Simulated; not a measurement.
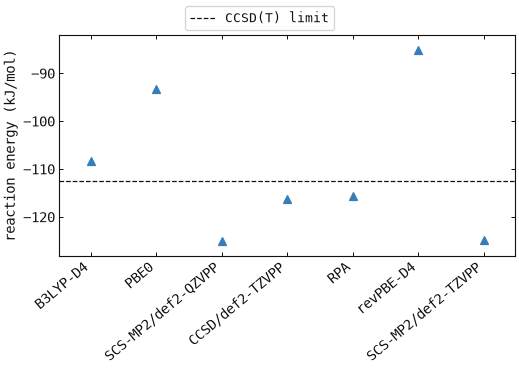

Electronic reaction energy of Si₂H₅Cl ([SiH3][SiH2]Cl) + CH₄ClO₂Sc (C[O][Sc]([OH])[Cl]) → CH₆ClO₂ScSi (C[O][Sc]([Cl])[O][SiH3]) + SiH₃Cl ([SiH3]Cl) (SMILES in brackets) at several levels (functionals in def2-TZVPP unless a basis is named), isolated molecules at PBE0-D4 triple-zeta geometries, minima by their frequencies, no zero-point or thermal terms. The line is frozen-core CCSD(T) at the basis limit (MP2 extrapolated from triple and quadruple zeta, plus CCSD(T) less MP2 in a smaller set). RPA holds a correlation term that converges slowly with the basis, so part of the distance to the limit is basis error. No dispersion term is added to PBE0. The distance of SCS-MP2/def2-QZVPP, CCSD/def2-TZVPP and SCS-MP2/def2-TZVPP to the limit includes basis error.

**What range do the values span, the line included?**

From −125.1 kJ/mol (SCS-MP2/def2-QZVPP) to −85.2 kJ/mol (revPBE-D4).

**Give the values.**

```csv
level,kJ/mol,less CCSD(T) limit
B3LYP-D4,−108.4,4.0
PBE0,−93.3,19.1
SCS-MP2/def2-QZVPP,−125.1,−12.6
CCSD/def2-TZVPP,−116.2,−3.8
RPA,−115.7,−3.3
revPBE-D4,−85.2,27.2
SCS-MP2/def2-TZVPP,−124.7,−12.3
CCSD(T) limit,−112.4,0.0
```

Known limits of this run: no scalar relativity up to krypton; outer-core shells are correlated without core-valence functions, which makes the correlated values less sure; one conformer of each flexible molecule.
